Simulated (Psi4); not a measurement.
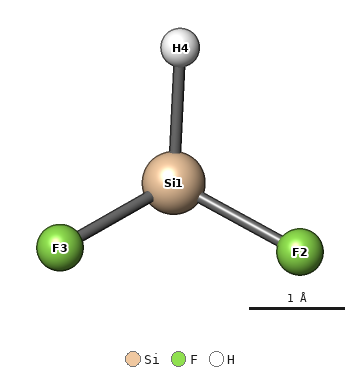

**Figure 1.** The structure as given in the input (ball-and-stick view, seen on its broad side; atoms are numbered from 1 in the order of the input). Bond lengths as drawn: F–Si 1.57 Å and H–Si 1.46 Å.

**Run report: SiHF$_{2}$, single-point calculation**

- system: SiHF$_{2}$, multiplicity 2
- method: MP2/def2-TZVP, UHF (Psi4 1.11)

The input (f2hsi.dat):
```
memory 1600 MB

molecule m {
  0 2
  Si
  F 1 R2
  F 1 R3 2 A3
  H 1 R4 2 A4 3 D4

  R2 = 1.572886
  R3 = 1.572896
  A3 = 108.25417
  R4 = 1.461334
  A4 = 110.66611
  D4 = 121.43487
  symmetry c1
}

set globals {
  reference       uhf
  num_frozen_docc 7
}

result = energy('mp2/def2-TZVP')
```

Launched with:
```bash
psi4 -n 1 f2hsi.dat f2hsi.out
```

What the program printed:
```
Psi4 1.11 release

    SCF Algorithm Type (re)set to DF.

   => Loading Basis Set <=

    Name: DEF2-TZVP
    Role: ORBITAL
    Keyword: BASIS

         ---------------------------------------------------------
                                   SCF
                              UHF Reference
                        1 Threads,   1525 MiB Core
         ---------------------------------------------------------

  ==> Geometry <==

    Molecular point group: c1
    Full point group: C1

    Geometry (in Angstrom), charge = 0, multiplicity = 2:

       Center              X                  Y                   Z               Mass
    ------------   -----------------  -----------------  -----------------  -----------------
         SI          -0.017553434408    -0.412950195079    -0.298624941530    27.976926534650
         F           -0.017553434408    -0.412950195079     1.274261058470    18.998403162730
         F           -0.017553434408     1.080791908115    -0.791307756292    18.998403162730
         H            1.149074050941    -1.126037562757    -0.814361091166     1.007825032230

  Running in c1 symmetry.

  Rotational constants: A =      0.99073  B =      0.26804  C =      0.21731 [cm^-1]
  Rotational constants: A =  29701.23491  B =   8035.76927  C =   6514.89756 [MHz]
  Nuclear repulsion =  110.482385716297543

  Charge       = 0
  Multiplicity = 2
  Electrons    = 33
  Nalpha       = 17
  Nbeta        = 16

  ==> Algorithm <==

  SCF Algorithm Type is DF.
  DIIS enabled.
  MOM disabled.
  Fractional occupation disabled.
  Guess Type is SAD.
  Energy threshold   = 1.00e-08
  Density threshold  = 1.00e-08
  Integral threshold = 1.00e-12

  ==> Primary Basis <==

  Basis Set: DEF2-TZVP
    Blend: DEF2-TZVP
    Number of shells: 39
    Number of basis functions: 105
    Number of Cartesian functions: 120
    Spherical Harmonics?: true
    Max angular momentum: 3

   => Loading Basis Set <=

    Name: (DEF2-TZVP AUX)
    Role: JKFIT
    Keyword: DF_BASIS_SCF

  ==> Integral Setup <==

  DFHelper Memory: AOs need 0.027 GiB; user supplied 1.118 GiB.
  SCF_SUBTYPE=INCORE selected. In-core MEM_DF algorithm will be used.
  Using in-core AOs.

  ==> MemDFJK: Density-Fitted J/K Matrices <==

    J tasked:                   Yes
    K tasked:                   Yes
    wK tasked:                   No
    Memory [MiB]:              1144
    Algorithm:                 Core
    Schwarz Cutoff:           1E-12
    Mask sparsity (%):       1.8866
    Fitting Condition:        1E-10

   => Auxiliary Basis Set <=

  Basis Set: (DEF2-TZVP AUX)
    Blend: DEF2-UNIVERSAL-JKFIT
    Number of shells: 94
    Number of basis functions: 300
    Number of Cartesian functions: 361
    Spherical Harmonics?: true
    Max angular momentum: 4

  Minimum eigenvalue in the overlap matrix is 4.1612544249E-03.
  Reciprocal condition number of the overlap matrix is 9.2096010896E-04.
    Using symmetric orthogonalization.

  ==> Pre-Iterations <==

  SCF Guess: Superposition of Atomic Densities via on-the-fly atomic UHF (no occupation information).

   -------------------------
    Irrep   Nso     Nmo
   -------------------------
     A        105     105
   -------------------------
    Total     105     105
   -------------------------

  ==> Iterations <==

                           Total Energy        Delta E     RMS |[F,P]|

   @DF-UHF iter SAD:  -487.75225077836217   -4.87752e+02   0.00000e+00
   @DF-UHF iter   1:  -488.51559372563946   -7.63343e-01   4.10500e-03 DIIS/ADIIS
   @DF-UHF iter   2:  -488.56202881702433   -4.64351e-02   2.66343e-03 DIIS/ADIIS
   @DF-UHF iter   3:  -488.58310598321310   -2.10772e-02   2.91610e-04 DIIS/ADIIS
   @DF-UHF iter   4:  -488.58416310012331   -1.05712e-03   8.44806e-05 DIIS
   @DF-UHF iter   5:  -488.58429522398984   -1.32124e-04   2.50941e-05 DIIS
   @DF-UHF iter   6:  -488.58430854966275   -1.33257e-05   7.56336e-06 DIIS
   @DF-UHF iter   7:  -488.58430984892232   -1.29926e-06   2.60301e-06 DIIS
   @DF-UHF iter   8:  -488.58431001333736   -1.64415e-07   6.49936e-07 DIIS
   @DF-UHF iter   9:  -488.58431002258715   -9.24979e-09   2.34480e-07 DIIS
   @DF-UHF iter  10:  -488.58431002379791   -1.21076e-09   7.84874e-08 DIIS
   @DF-UHF iter  11:  -488.58431002392189   -1.23975e-10   2.00386e-08 DIIS
   @DF-UHF iter  12:  -488.58431002392769   -5.79803e-12   9.09420e-09 DIIS
  Energy and wave function converged.

  ==> Post-Iterations <==

   @Spin Contamination Metric:   3.502611567E-03
   @S^2 Expected:                7.500000000E-01
   @S^2 Observed:                7.535026116E-01
   @S   Expected:                5.000000000E-01
   @S   Observed:                5.000000000E-01

    Orbital Energies [Eh]
    ---------------------

    Alpha Occupied:

       1A    -68.858802     2A    -26.309546     3A    -26.309538
       4A     -6.202109     5A     -4.313574     6A     -4.306747
       7A     -4.305145     8A     -1.626705     9A     -1.607888
      10A     -0.815352    11A     -0.738622    12A     -0.713289
      13A     -0.711127    14A     -0.681660    15A     -0.660125
      16A     -0.590282    17A     -0.369197

    Alpha Virtual:

      18A      0.117783    19A      0.130795    20A      0.193780
      21A      0.241687    22A      0.282424    23A      0.326564
      24A      0.337043    25A      0.402939    26A      0.419900
      27A      0.487120    28A      0.530743    29A      0.545157
      30A      0.640669    31A      0.745497    32A      0.790172
      33A      0.797723    34A      0.829964    35A      0.860874
      36A      0.868887    37A      1.110998    38A      1.123011
      39A      1.124147    40A      1.138966    41A      1.151791
      42A      1.185760    43A      1.214303    44A      1.225871
      45A      1.266517    46A      1.301079    47A      1.343496
      48A      1.384270    49A      1.441496    50A      1.495953
      51A      1.587854    52A      1.622332    53A      1.832335
      54A      2.101586    55A      2.143677    56A      2.288225
      57A      2.353251    58A      2.410105    59A      2.437111
      60A      2.556182    61A      2.776749    62A      2.782457
      63A      2.832400    64A      2.843176    65A      2.904706
      66A      2.978482    67A      3.038203    68A      3.715081
      69A      3.716901    70A      3.768072    71A      3.771503
      72A      4.080127    73A      4.186434    74A      4.442673
      75A      4.514404    76A      6.538143    77A      6.738965
      78A      6.840105    79A      7.352952    80A      7.359796
      81A      7.372736    82A      7.374775    83A      7.376222
      84A      7.382917    85A      7.391065    86A      7.406474
      87A      7.418427    88A      7.420459    89A      7.442153
      90A      7.454486    91A      7.543116    92A      7.757773
      93A      8.865672    94A      8.892640    95A      8.909715
      96A      8.957791    97A      9.166094    98A      9.175950
      99A      9.204286   100A      9.241011   101A      9.274878
     102A      9.469549   103A     11.587773   104A     58.677762
     105A     58.704524

    Beta Occupied:

       1A    -68.852453     2A    -26.306367     3A    -26.306356
       4A     -6.192408     5A     -4.302663     6A     -4.301614
       7A     -4.292830     8A     -1.617898     9A     -1.599164
      10A     -0.796656    11A     -0.727946    12A     -0.708670
      13A     -0.689408    14A     -0.666632    15A     -0.657533
      16A     -0.555534

    Beta Virtual:

      17A      0.052650    18A      0.136192    19A      0.150489
      20A      0.216207    21A      0.247014    22A      0.339241
      23A      0.351711    24A      0.354956    25A      0.444468
      26A      0.459362    27A      0.496252    28A      0.555445
      29A      0.555545    30A      0.654486    31A      0.755309
      32A      0.793644    33A      0.804495    34A      0.834240
      35A      0.864672    36A      0.871196    37A      1.122837
      38A      1.126534    39A      1.145636    40A      1.153031
      41A      1.187975    42A      1.203042    43A      1.227626
      44A      1.233087    45A      1.298192    46A      1.306112
      47A      1.373356    48A      1.399098    49A      1.481583
      50A      1.505007    51A      1.599265    52A      1.634945
      53A      1.842648    54A      2.108633    55A      2.157542
      56A      2.291803    57A      2.356771    58A      2.415240
      59A      2.444417    60A      2.565583    61A      2.783843
      62A      2.788424    63A      2.836283    64A      2.846554
      65A      2.908182    66A      2.982042    67A      3.048587
      68A      3.720225    69A      3.724386    70A      3.771526
      71A      3.773496    72A      4.083330    73A      4.188893
      74A      4.447297    75A      4.518930    76A      6.556584
      77A      6.742586    78A      6.843135    79A      7.354733
      80A      7.361293    81A      7.374761    82A      7.376854
      83A      7.377725    84A      7.384497    85A      7.392749
      86A      7.408589    87A      7.420621    88A      7.422526
      89A      7.443929    90A      7.457685    91A      7.545762
      92A      7.760936    93A      8.870021    94A      8.896174
      95A      8.914197    96A      8.961994    97A      9.172130
      98A      9.181639    99A      9.207728   100A      9.243561
     101A      9.279491   102A      9.473767   103A     11.598032
     104A     58.679648   105A     58.706402

    Final Occupation by Irrep:
              A
    DOCC [    16 ]
    SOCC [     1 ]
    NA   [    17 ]
    NB   [    16 ]

  @DF-UHF Final Energy:  -488.58431002392769

   => Energetics <=

    Nuclear Repulsion Energy =            110.4823857162975429
    One-Electron Energy =                -900.4395507344581802
    Two-Electron Energy =                 301.3728549942329096
    Total Energy =                       -488.5843100239276851

  UHF NO Occupations:
  HONO-2 :   15  A 1.9998189
  HONO-1 :   16  A 1.9985690
  HONO-0 :   17  A 1.0000000
  LUNO+0 :   18  A 0.0014310
  LUNO+1 :   19  A 0.0001811
  LUNO+2 :   20  A 0.0000895
  LUNO+3 :   21  A 0.0000180

Computation Completed

Properties will be evaluated at   0.000000,   0.000000,   0.000000 [a0]

Properties computed using the SCF density matrix

 Multipole Moments:

 ------------------------------------------------------------------------------------
     Multipole            Electronic (a.u.)      Nuclear  (a.u.)        Total (a.u.)
 ------------------------------------------------------------------------------------

 L = 1.  Multiply by 2.5417464519 to convert [e a0] to [Debye]
 Dipole X            :         -1.0199263            1.1099574            0.0900311
 Dipole Y            :          1.2405978           -1.6946400           -0.4540423
 Dipole Z            :          0.8972419           -1.2255451           -0.3283032
 Magnitude           :                                                    0.5674883

 ------------------------------------------------------------------------------------

	total time  =          2 seconds =       0.03 minutes

  //>>>>>>>>>>>>>>>>>>>>>>>>>>>>>>>>>>>//
  //               DFMP2               //
  //<<<<<<<<<<<<<<<<<<<<<<<<<<<<<<<<<<<//

   => Loading Basis Set <=

    Name: (DEF2-TZVP AUX)
    Role: RIFIT
    Keyword: DF_BASIS_MP2

	 --------------------------------------------------------
	                          DF-MP2
	      2nd-Order Density-Fitted Moller-Plesset Theory
	              UMP2 Wavefunction,   1 Threads

	 --------------------------------------------------------

	 --------------------------------------------------------
	                 NBF =   105, NAUX =   280
	 --------------------------------------------------------
	   CLASS    FOCC     OCC    AOCC    AVIR     VIR    FVIR
	   ALPHA       7      17      10      88      88       0
	    BETA       7      16       9      89      89       0
	 --------------------------------------------------------

	-----------------------------------------------------------
	 ==================> DF-MP2 Energies <====================
	-----------------------------------------------------------
	 Reference Energy          =    -488.5843100239276851 [Eh]
	 Singles Energy            =      -0.0000000000000000 [Eh]
	 Same-Spin Energy          =      -0.1519920547302712 [Eh]
	 Opposite-Spin Energy      =      -0.4391047286323488 [Eh]
	 Correlation Energy        =      -0.5910967833626199 [Eh]
	 Total Energy              =    -489.1754068072903010 [Eh]
	-----------------------------------------------------------
	 ================> DF-SCS-MP2 Energies <==================
	-----------------------------------------------------------
	 SCS Same-Spin Scale       =       0.3333333333333333 [-]
	 SCS Opposite-Spin Scale   =       1.2000000000000000 [-]
	 SCS Same-Spin Energy      =      -0.0506640182434237 [Eh]
	 SCS Opposite-Spin Energy  =      -0.5269256743588185 [Eh]
	 SCS Correlation Energy    =      -0.5775896926022422 [Eh]
	 SCS Total Energy          =    -489.1618997165299447 [Eh]
	-----------------------------------------------------------

	total time  =          1 seconds =       0.02 minutes

    Psi4 run time: 0:00:02.55
```

Key numbers:

| quantity | value |
| --- | --- |
| outcome | converged |
| total energy | −489.175407 hartree |
| SCF energy | −488.584310 hartree |
| MP2 energy | −489.175407 hartree |
| correlation energy | −0.591097 hartree |
| basis functions | 105 |
| ⟨S²⟩ | 0.754 |
| hardware | 1 thread of AMD EPYC (Zen 3), 128 GiB of memory available, shared host |
| wall time | 4.2 s |
| peak memory | 0.22 GiB |
